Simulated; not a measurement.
**Nudged elastic band of BSiNH8O3**

The run: nudged elastic band of BSiNH8O3. Method and program: RKS CAM-B3LYP-D4/6-31G*.

One setting was made poor on purpose. It belongs to a series of runs on one base structure; here: band between the two ends. Figures and captions count atoms from 1; the log counts them from 0 in places.

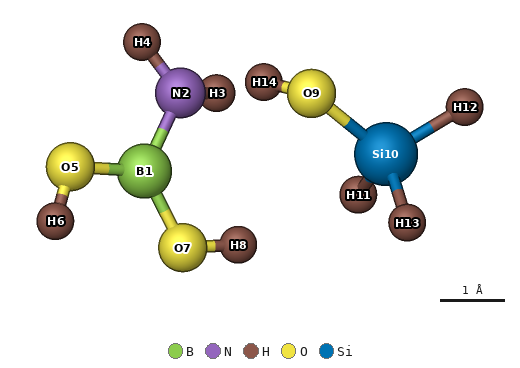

*The input geometry (ball-and-stick view, seen at a tilt; atoms are numbered from 1 in the order of the input).*

**Input**
```yaml
crystal:
  periodic: [false, false, false]
  atoms:
    - { symbol: B, position_ang: [0.228207, -0.537355, 0.175703] }
    - { symbol: "N", position_ang: [0.007121, -0.200651, 1.561449] }
    - { symbol: H, position_ang: [-0.902684, -0.36516, 1.972547] }
    - { symbol: H, position_ang: [0.751737, -0.446921, 2.201457] }
    - { symbol: O, position_ang: [1.493146, -0.882992, -0.193914] }
    - { symbol: H, position_ang: [1.556628, -0.982055, -1.152918] }
    - { symbol: O, position_ang: [-0.754233, -0.471832, -0.774381] }
    - { symbol: H, position_ang: [-1.59213, -0.110026, -0.458144] }
    - { symbol: O, position_ang: [-0.259992, 2.580999, 1.034756] }
    - { symbol: Si, position_ang: [-1.813751, 2.809099, 0.56333] }
    - { symbol: H, position_ang: [-2.531776, 1.494519, 0.446734] }
    - { symbol: H, position_ang: [-2.598238, 3.621115, 1.529962] }
    - { symbol: H, position_ang: [-1.872347, 3.468952, -0.762658] }
    - { symbol: H, position_ang: [-0.032389, 1.675408, 1.344176] }
basis:
  gaussian: { orbitals: "6-31G*" }
hamiltonian:
  xc: cam_b3lyp
  dispersion: d4
neb:
  order_check: false
  images: 5
  f_tol: 0.05
  max_iterations: 60
  initial_path: linear
  final_atoms:
    - { symbol: B, position_ang: [-0.30266189, 1.23637275, -0.16844572] }
    - { symbol: "N", position_ang: [0.51044948, -1.41647781, 2.04146225] }
    - { symbol: H, position_ang: [-0.10528984, -1.64219282, 2.8203472] }
    - { symbol: H, position_ang: [0.60434785, -2.26887, 1.49298972] }
    - { symbol: O, position_ang: [0.87888822, 0.70776638, -0.6242657] }
    - { symbol: H, position_ang: [1.15957578, -0.0294053, -0.06784178] }
    - { symbol: O, position_ang: [-0.96553328, 0.76319943, 0.9249671] }
    - { symbol: H, position_ang: [-0.49789747, 0.00770197, 1.3427426] }
    - { symbol: O, position_ang: [-0.82604055, 2.29280421, -0.86199623] }
    - { symbol: Si, position_ang: [-2.22885778, 3.10256527, -0.52344923] }
    - { symbol: H, position_ang: [-3.41356684, 2.21041266, -0.59837133] }
    - { symbol: H, position_ang: [-2.18778047, 3.74351658, 0.81540356] }
    - { symbol: H, position_ang: [-2.36975075, 4.16256876, -1.55056601] }
    - { symbol: H, position_ang: [1.42341655, -1.21686206, 2.44512258] }
```

Launch command:
```bash
dft run input.yaml --threads 4 --pin off --max-ram 5120MiB --backend cpu --events-out ev --progress --plain --runs-dir out
```

**The program's output**
```
Engine: dft, aarch64-unknown-linux-gnu
Functional definition: CAM-B3LYP
  parameter alpha = 0.19
  parameter beta = 0.46
  parameter omega = 0.33/bohr
  parameter ac = 0.81
  exchange = (1 - alpha - beta)*b88_x + beta*b88_x_sr(omega) + alpha*exact_x + beta*exact_x_lr(omega)
  correlation = (1 - ac)*vwn5_c + ac*lyp_c
1180 factors; integrals over basis functions are off by at most 6.6e-4 eV
429 factors; integrals over basis functions are off by at most 6.0e-7 eV
mean field evaluation 1: about -16305.6710 eV, gradient 7.9e1 eV
mean field evaluation 2: about -16302.0743 eV, gradient 9.2e1 eV
mean field evaluation 4: about -16316.1981 eV, gradient 3.1e0 eV
mean field evaluation 8: about -16316.2327 eV, gradient 9.0e-2 eV
mean field evaluation 16: about -16316.2327 eV, gradient 4.9e-5 eV
mean field -16316.23274891 eV, -599.6104939826 hartree, gradient 4.9e-5 eV, S^2 0.000000; 0 other end points of the search recorded, 0 dependent functions left out
the calculation of the forces begins
reference -16316.23287693 eV, -599.6104986874 hartree; 29, 29 occupied and 81, 81 virtual orbitals, 1180 factors
1179 factors; integrals over basis functions are off by at most 6.2e-4 eV
429 factors; integrals over basis functions are off by at most 6.3e-7 eV
mean field evaluation 32: about -16316.8325 eV, gradient 3.7e-5 eV
mean field -16316.83252616 eV, -599.6325353902 hartree, gradient 3.7e-5 eV, S^2 0.000000; 0 other end points of the search recorded, 0 dependent functions left out
[... from here on the field's lines of each further geometry are left out, up to the last ...]
NEB iter   1: max|band force component| = 5.412e0 eV/Å  barrier→ = 6.8941 eV  barrier← = 7.4727 eV  Δτ_max = 0.2000 Å  (204 SCF iters)
NEB iter   2: max|band force component| = 6.080e0 eV/Å  barrier→ = 4.3885 eV  barrier← = 4.9672 eV  Δτ_max = 0.2000 Å  (171 SCF iters)
NEB iter   3: max|band force component| = 1.814e1 eV/Å  barrier→ = 3.2657 eV  barrier← = 3.8443 eV  Δτ_max = 0.1011 Å  (179 SCF iters)
NEB iter   4: max|band force component| = 3.715e0 eV/Å  barrier→ = 1.4528 eV  barrier← = 2.0315 eV  Δτ_max = 0.2000 Å  (153 SCF iters)
NEB iter   5: max|band force component| = 7.577e0 eV/Å  barrier→ = 0.8935 eV  barrier← = 1.4722 eV  Δτ_max = 0.1011 Å  (161 SCF iters)
NEB iter   6: max|band force component| = 1.829e0 eV/Å  barrier→ = 0.6433 eV  barrier← = 1.2220 eV  Δτ_max = 0.2000 Å  (151 SCF iters)
NEB iter   7: max|band force component| = 7.182e0 eV/Å  barrier→ = 0.7885 eV  barrier← = 1.3672 eV  Δτ_max = 0.1019 Å  (154 SCF iters)
NEB iter   8: max|band force component| = 1.540e0 eV/Å  barrier→ = 0.3309 eV  barrier← = 0.9095 eV  Δτ_max = 0.2000 Å  (147 SCF iters)
NEB iter   9: max|band force component| = 7.721e-1 eV/Å  barrier→ = 0.2152 eV  barrier← = 0.7938 eV  Δτ_max = 0.2000 Å  (148 SCF iters)
NEB iter  10: max|band force component| = 1.577e0 eV/Å  barrier→ = 0.1238 eV  barrier← = 0.7025 eV  Δτ_max = 0.0998 Å  (148 SCF iters)
NEB iter  11: max|band force component| = 3.402e-1 eV/Å  barrier→ = 0.0806 eV  barrier← = 0.6592 eV  CI = image 1  Δτ_max = 0.1981 Å  (149 SCF iters)
NEB iter  12: max|band force component| = 3.378e-1 eV/Å  barrier→ = 0.0719 eV  barrier← = 0.6506 eV  CI = image 1  Δτ_max = 0.2000 Å  (148 SCF iters)
NEB iter  13: max|band force component| = 7.001e-1 eV/Å  barrier→ = 0.1096 eV  barrier← = 0.6883 eV  CI = image 1  Δτ_max = 0.1002 Å  (149 SCF iters)
NEB iter  14: max|band force component| = 7.294e-1 eV/Å  barrier→ = 0.2384 eV  barrier← = 0.8170 eV  CI = image 1  Δτ_max = 0.1018 Å  (149 SCF iters)
NEB iter  15: max|band force component| = 7.817e-1 eV/Å  barrier→ = 0.3108 eV  barrier← = 0.8894 eV  CI = image 1  Δτ_max = 0.2000 Å  (147 SCF iters)
NEB iter  16: max|band force component| = 7.748e-1 eV/Å  barrier→ = 0.4544 eV  barrier← = 1.0331 eV  CI = image 1  Δτ_max = 0.2000 Å  (144 SCF iters)
NEB iter  17: max|band force component| = 7.765e-1 eV/Å  barrier→ = 0.6182 eV  barrier← = 1.1969 eV  CI = image 1  Δτ_max = 0.2000 Å  (146 SCF iters)
NEB iter  18: max|band force component| = 1.323e0 eV/Å  barrier→ = 0.8397 eV  barrier← = 1.4184 eV  CI = image 1  Δτ_max = 0.2000 Å  (145 SCF iters)
NEB iter  19: max|band force component| = 1.128e0 eV/Å  barrier→ = 1.0177 eV  barrier← = 1.5963 eV  CI = image 1  Δτ_max = 0.1007 Å  (146 SCF iters)
NEB iter  20: max|band force component| = 1.008e0 eV/Å  barrier→ = 1.0594 eV  barrier← = 1.6381 eV  CI = image 1  Δτ_max = 0.2000 Å  (148 SCF iters)
NEB iter  21: max|band force component| = 5.643e-1 eV/Å  barrier→ = 1.0014 eV  barrier← = 1.5801 eV  CI = image 1  Δτ_max = 0.1352 Å  (146 SCF iters)
NEB iter  22: max|band force component| = 3.219e-1 eV/Å  barrier→ = 1.0011 eV  barrier← = 1.5797 eV  CI = image 1  Δτ_max = 0.1051 Å  (148 SCF iters)
NEB iter  23: max|band force component| = 2.243e-1 eV/Å  barrier→ = 0.9941 eV  barrier← = 1.5727 eV  CI = image 1  Δτ_max = 0.0907 Å  (149 SCF iters)
NEB iter  24: max|band force component| = 1.110e-1 eV/Å  barrier→ = 0.9901 eV  barrier← = 1.5687 eV  CI = image 1  Δτ_max = 0.0937 Å  (149 SCF iters)
NEB iter  25: max|band force component| = 7.001e-2 eV/Å  barrier→ = 0.9875 eV  barrier← = 1.5662 eV  CI = image 1  Δτ_max = 0.0796 Å  (148 SCF iters)
NEB iter  26: max|band force component| = 1.056e-1 eV/Å  barrier→ = 0.9856 eV  barrier← = 1.5642 eV  CI = image 1  Δτ_max = 0.0399 Å  (148 SCF iters)
NEB iter  27: max|band force component| = 1.068e-1 eV/Å  barrier→ = 0.9840 eV  barrier← = 1.5627 eV  CI = image 1  Δτ_max = 0.0399 Å  (148 SCF iters)
NEB iter  28: max|band force component| = 9.975e-2 eV/Å  barrier→ = 0.9820 eV  barrier← = 1.5606 eV  CI = image 1  Δτ_max = 0.0565 Å  (150 SCF iters)
NEB iter  29: max|band force component| = 7.265e-2 eV/Å  barrier→ = 0.9800 eV  barrier← = 1.5586 eV  CI = image 1  Δτ_max = 0.0492 Å  (143 SCF iters)
NEB iter  30: max|band force component| = 6.239e-2 eV/Å  barrier→ = 0.9785 eV  barrier← = 1.5572 eV  CI = image 1  Δτ_max = 0.0431 Å  (148 SCF iters)
NEB iter  31: max|band force component| = 5.268e-2 eV/Å  barrier→ = 0.9775 eV  barrier← = 1.5562 eV  CI = image 1  Δτ_max = 0.0579 Å  (137 SCF iters)
NEB iter  32: max|band force component| = 6.256e-2 eV/Å  barrier→ = 0.9767 eV  barrier← = 1.5553 eV  CI = image 1  Δτ_max = 0.0289 Å  (150 SCF iters)
the calculation of the forces begins
reference -16316.82735380 eV, -599.6323453093 hartree; 29, 29 occupied and 81, 81 virtual orbitals, 1178 factors
1180 factors; integrals over basis functions are off by at most 6.5e-4 eV
429 factors; integrals over basis functions are off by at most 6.0e-7 eV
mean field -16315.23956425 eV, -599.5739951196 hartree, gradient 6.5e-6 eV, S^2 0.000000; 1 other end points of the search recorded, 0 dependent functions left out
the calculation of the forces begins
reference -16315.23969010 eV, -599.5739997444 hartree; 29, 29 occupied and 81, 81 virtual orbitals, 1180 factors
NEB iter  33: max|band force component| = 4.388e-2 eV/Å  barrier→ = 0.9758 eV  barrier← = 1.5545 eV  CI = image 1  Δτ_max = 0.0000 Å  (286 SCF iters)
```

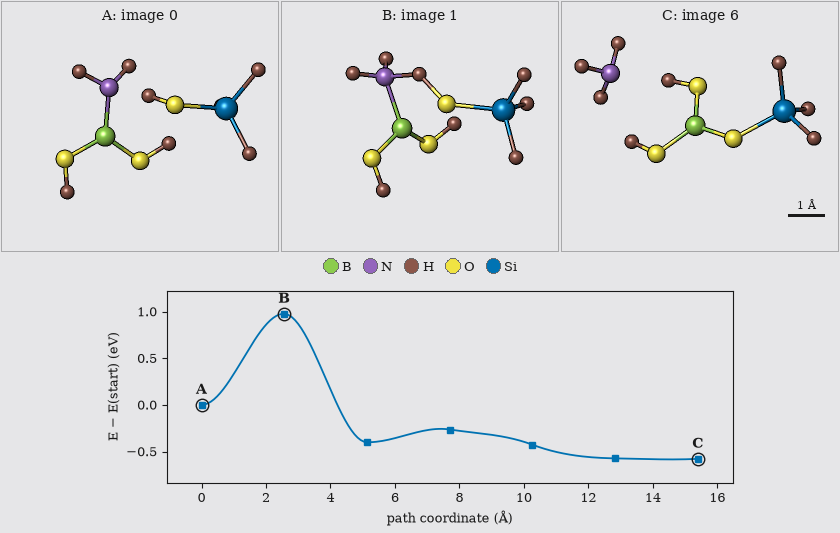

*Images of the last band (counted from 0; ball-and-stick, seen at a tilt) above the energy along the path; the line is a cubic interpolation that uses the forces.*

The highest image is number 1, 0.976 eV above the start and 1.554 eV above the end (the climbing image); the end lies 0.579 eV below the start. The path is 15.39 Å long. The band converged in 33 iterations.

```
Total energy: -16315.48418390 eV, -599.5829847259 hartree
Atom 0 at     0.101403    -0.055232     0.306571 Å, force    -0.007884     0.016575    -0.004984 eV/Å
Atom 1 at     0.053088    -0.259727     1.841417 Å, force    -0.007479     0.009924     0.002585 eV/Å
Atom 2 at    -0.572118    -0.983606     2.181173 Å, force     0.000383     0.000248     0.001304 eV/Å
Atom 3 at     0.974043    -0.362443     2.258782 Å, force    -0.000428    -0.001054     0.001254 eV/Å
Atom 4 at     1.381593     0.026296    -0.171723 Å, force     0.004308    -0.001582     0.002130 eV/Å
Atom 5 at     1.376373     0.127967    -1.131993 Å, force    -0.001650     0.001839    -0.000051 eV/Å
Atom 6 at    -0.897038    -0.565820    -0.503958 Å, force     0.001354     0.003438     0.003275 eV/Å
Atom 7 at    -1.788636    -0.375186    -0.189199 Å, force    -0.003357    -0.003257    -0.004077 eV/Å
Atom 8 at    -0.515112     1.696160     0.818006 Å, force     0.039804     0.008131    -0.040957 eV/Å
Atom 9 at    -1.711558     2.641573     0.225749 Å, force    -0.015170    -0.005376     0.013815 eV/Å
Atom 10 at    -2.971814     1.862687     0.001239 Å, force    -0.001204    -0.003822    -0.001464 eV/Å
Atom 11 at    -2.052517     3.744225     1.164660 Å, force     0.004076     0.002625    -0.001269 eV/Å
Atom 12 at    -1.324305     3.235316    -1.080115 Å, force    -0.001690    -0.001986     0.000200 eV/Å
Atom 13 at    -0.374103     0.920889     1.767490 Å, force    -0.011062    -0.025704     0.028241 eV/Å
Dipole moment:    -0.140824    -0.409616     0.411278 e Å
this run last wrote the band of iteration 33 to [file]
```

**The last band as extended XYZ (Å, eV, eV/Å)**
```
14
Properties=species:S:1:pos:R:3:forces:R:3 image=0 energy=-16316.45988
B     0.2282   -0.5374    0.1757   -0.0123   0.0048   0.0048
N     0.0071   -0.2007    1.5614    0.0026   0.0070  -0.0200
H    -0.9027   -0.3652    1.9725    0.0144  -0.0045   0.0010
H     0.7517   -0.4469    2.2015   -0.0078  -0.0011   0.0063
O     1.4931   -0.8830   -0.1939   -0.0008  -0.0064   0.0033
H     1.5566   -0.9821   -1.1529   -0.0052   0.0061   0.0020
O    -0.7542   -0.4718   -0.7744    0.0037  -0.0014  -0.0036
H    -1.5921   -0.1100   -0.4581    0.0086  -0.0030   0.0049
O    -0.2600    2.5810    1.0348   -0.0071  -0.0232   0.0179
Si   -1.8138    2.8091    0.5633    0.0044   0.0047   0.0001
H    -2.5318    1.4945    0.4467    0.0015   0.0038   0.0032
H    -2.5982    3.6211    1.5300    0.0049  -0.0015  -0.0052
H    -1.8723    3.4690   -0.7627   -0.0025  -0.0022  -0.0016
H    -0.0324    1.6754    1.3442   -0.0043   0.0169  -0.0130
14
Properties=species:S:1:pos:R:3:forces:R:3 image=1 energy=-16315.48406
B     0.1014   -0.0552    0.3066   -0.0079   0.0166  -0.0050
N     0.0531   -0.2597    1.8414   -0.0075   0.0099   0.0026
H    -0.5721   -0.9836    2.1812    0.0004   0.0002   0.0013
H     0.9740   -0.3624    2.2588   -0.0004  -0.0011   0.0013
O     1.3816    0.0263   -0.1717    0.0043  -0.0016   0.0021
H     1.3764    0.1280   -1.1320   -0.0016   0.0018  -0.0001
O    -0.8970   -0.5658   -0.5040    0.0014   0.0034   0.0033
H    -1.7886   -0.3752   -0.1892   -0.0034  -0.0033  -0.0041
O    -0.5151    1.6962    0.8180    0.0398   0.0081  -0.0410
Si   -1.7116    2.6416    0.2257   -0.0152  -0.0054   0.0138
H    -2.9718    1.8627    0.0012   -0.0012  -0.0038  -0.0015
H    -2.0525    3.7442    1.1647    0.0041   0.0026  -0.0013
H    -1.3243    3.2353   -1.0801   -0.0017  -0.0020   0.0002
H    -0.3741    0.9209    1.7675   -0.0111  -0.0257   0.0282
14
Properties=species:S:1:pos:R:3:forces:R:3 image=2 energy=-16316.86025
B    -0.2848    0.2928    0.4428   -0.0012  -0.0006   0.0205
N     0.1598   -0.2355    2.0168    0.0008  -0.0009  -0.0086
H     0.3930   -1.2259    1.9953    0.0187  -0.0075  -0.0060
H     0.9775    0.2911    2.3188    0.0009   0.0118  -0.0018
O     0.9701    0.6217   -0.1326   -0.0082   0.0102  -0.0020
H     1.0429    0.1691   -0.9810   -0.0068   0.0012   0.0011
O    -0.9286   -0.8120   -0.1841   -0.0013  -0.0018   0.0007
H    -1.8846   -0.6946   -0.1410   -0.0027  -0.0054  -0.0004
O    -1.1489    1.3917    0.7890   -0.0083   0.0037  -0.0046
Si   -1.6221    2.6681   -0.1192    0.0010  -0.0045  -0.0026
H    -2.9805    2.4331   -0.6879   -0.0016   0.0110  -0.0091
H    -1.7135    3.8755    0.7433    0.0058   0.0019  -0.0031
H    -0.7025    2.9565   -1.2492    0.0089  -0.0025  -0.0002
H    -0.5987   -0.0784    2.6771   -0.0060  -0.0168   0.0160
14
Properties=species:S:1:pos:R:3:forces:R:3 image=3 energy=-16316.72412
B     0.1029    0.5376   -0.1305    0.0222  -0.0029   0.0136
N    -0.3063   -0.2529    2.3022   -0.0178  -0.0255   0.0197
H    -0.1379   -1.2252    2.5467   -0.0006  -0.0078   0.0124
H     0.5709    0.2423    2.4394   -0.0064  -0.0054  -0.0095
O     1.4456    0.3294    0.0242    0.0134   0.0074  -0.0201
H     1.6744   -0.5482   -0.3070    0.0045  -0.0171   0.0127
O    -0.6293   -0.4088   -0.8090   -0.0351   0.0195   0.0214
H    -1.5803   -0.2846   -0.7012    0.0145  -0.0092  -0.0065
O    -0.3847    1.7716    0.2277    0.0265   0.0369  -0.0284
Si   -1.7129    2.6408   -0.1794    0.0176  -0.0069  -0.0260
H    -2.9106    1.7608   -0.3101   -0.0049  -0.0094   0.0161
H    -1.9694    3.6432    0.8796   -0.0114  -0.0135   0.0052
H    -1.5174    3.3314   -1.4773   -0.0239   0.0312  -0.0075
H    -0.9658    0.1158    2.9828    0.0013   0.0026  -0.0031
14
Properties=species:S:1:pos:R:3:forces:R:3 image=4 energy=-16316.88667
B     0.0735    0.8359   -0.2416   -0.0114   0.0243  -0.0094
N    -0.3621   -0.7823    2.4006    0.0179  -0.0468   0.0084
H    -0.1413   -1.5528    3.0251    0.0091  -0.0231   0.0300
H     0.3968   -0.1066    2.4710   -0.0018  -0.0248  -0.0090
O     1.3670    0.5574    0.1338   -0.0129   0.0028  -0.0072
H     1.4973   -0.3924    0.2462   -0.0162   0.0079   0.0185
O    -0.9380   -0.0793   -0.2000   -0.0234   0.0177   0.0471
H    -0.7893   -0.7214    0.5256    0.0280  -0.0189   0.0831
O    -0.1923    2.1163   -0.6345    0.0144   0.0224  -0.0677
Si   -1.6797    2.8393   -0.7320   -0.0031   0.0140  -0.0302
H    -2.7415    1.9247   -1.2107    0.0039   0.0166  -0.0393
H    -2.0742    3.3659    0.6022    0.0032  -0.0109  -0.0060
H    -1.5470    3.9727   -1.6736   -0.0117   0.0474  -0.0038
H    -1.1899   -0.3242    2.7759    0.0041  -0.0284  -0.0145
14
Properties=species:S:1:pos:R:3:forces:R:3 image=5 energy=-16317.03338
B    -0.0783    1.0372   -0.1706    0.0021  -0.0171  -0.0114
N    -0.1067   -0.9896    2.7377    0.0004   0.0049  -0.0038
H    -0.0706   -2.0033    2.6639    0.0020  -0.0059   0.0004
H     0.7727   -0.6857    3.1496    0.0031  -0.0044   0.0042
O     1.1868    0.5068   -0.1157   -0.0075   0.0065   0.0036
H     1.2390   -0.1879    0.5518    0.0028  -0.0002   0.0029
O    -1.0959    0.6493    0.6485   -0.0049   0.0162   0.0011
H    -0.8087    0.0037    1.3314    0.0077   0.0030   0.0040
O    -0.3109    2.0074   -1.1066   -0.0031   0.0058   0.0021
Si   -1.7353    2.8197   -1.3346    0.0019   0.0005  -0.0046
H    -2.8288    1.9093   -1.7577   -0.0016   0.0013   0.0003
H    -2.1559    3.5502   -0.1122    0.0001   0.0012  -0.0022
H    -1.4962    3.8062   -2.4148    0.0000  -0.0008  -0.0035
H    -0.8319   -0.7702    3.4174   -0.0030  -0.0111   0.0069
14
Properties=species:S:1:pos:R:3:forces:R:3 image=6 energy=-16317.03853
B    -0.1631    1.1984   -0.1155   -0.0025  -0.0030   0.0024
N     0.3646   -0.6203    2.8839    0.0135  -0.0085   0.0090
H    -0.4283   -0.9239    3.4459    0.0034   0.0024  -0.0032
H     0.8943   -1.4595    2.6571   -0.0073   0.0163   0.0066
O     1.1959    1.0550    0.0104    0.0026  -0.0022   0.0043
H     1.4137    0.5600    0.8100   -0.0032   0.0045  -0.0048
O    -1.0581    0.6987    0.7834    0.0039   0.0029  -0.0079
H    -0.6159    0.2309    1.5247    0.0005   0.0016   0.0048
O    -0.6232    1.8814   -1.2077   -0.0027  -0.0011   0.0015
Si   -2.2035    2.1882   -1.5907   -0.0033   0.0012  -0.0009
H    -2.9739    0.9363   -1.8015    0.0027   0.0039   0.0006
H    -2.8769    3.0028   -0.5476    0.0024  -0.0024  -0.0030
H    -2.1952    2.9572   -2.8584    0.0003  -0.0032   0.0047
H     0.9487   -0.0521    3.4940   -0.0103  -0.0124  -0.0141
```

**Key numbers**

| quantity | value |
| --- | --- |
| outcome | converged |
| highest image above the start | 0.976 eV |
| highest image above the end | 1.554 eV |
| hardware | 4 threads of Arm Neoverse V1, 24 GiB of memory available, shared host |
| wall time | 5.9 min (CPU time 22 min) |
| peak memory | 0.32 GiB |

**Remarks**

A deliberately poor setting: straight start. Whether the highest image is a saddle point, and of what order, was not checked.
